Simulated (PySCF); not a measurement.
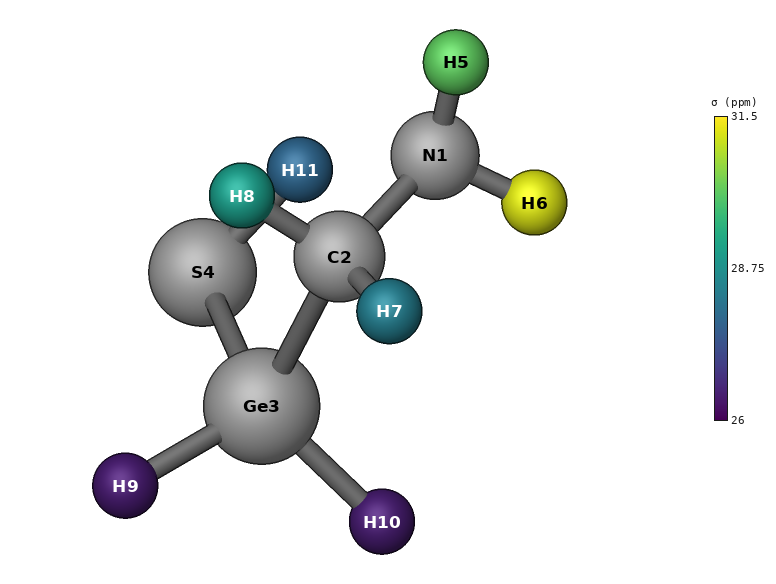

Atoms are coloured by their isotropic NMR shieldings (H only, the others grey). The computed structure is the end point of a PBE0-D3(BJ)/def2-SVP optimisation. No frequency run is at hand to confirm it as a minimum. Method: GIAO PBE0/pcSseg-2 NMR shielding, non-relativistic, gas phase (PySCF 2.14.0).

### Which H atom is the most shielded (lowest chemical shift)?

H6 (31.20 ppm).

### Which H atom is the least shielded (highest chemical shift)?

H9 (26.44 ppm).

### How wide is the range of H shifts?

4.76 ppm.

Give the isotropic NMR shieldings of the H atoms atom by atom.

```csv
atom,σ (ppm)
H5,30.16
H6,31.20
H7,28.34
H8,29.03
H9,26.44
H10,26.47
H11,27.81
```

The PBE0/pcSseg-2 NMR shielding run behind this (11 atoms in its input) took 30 s on one thread (processor not recorded).
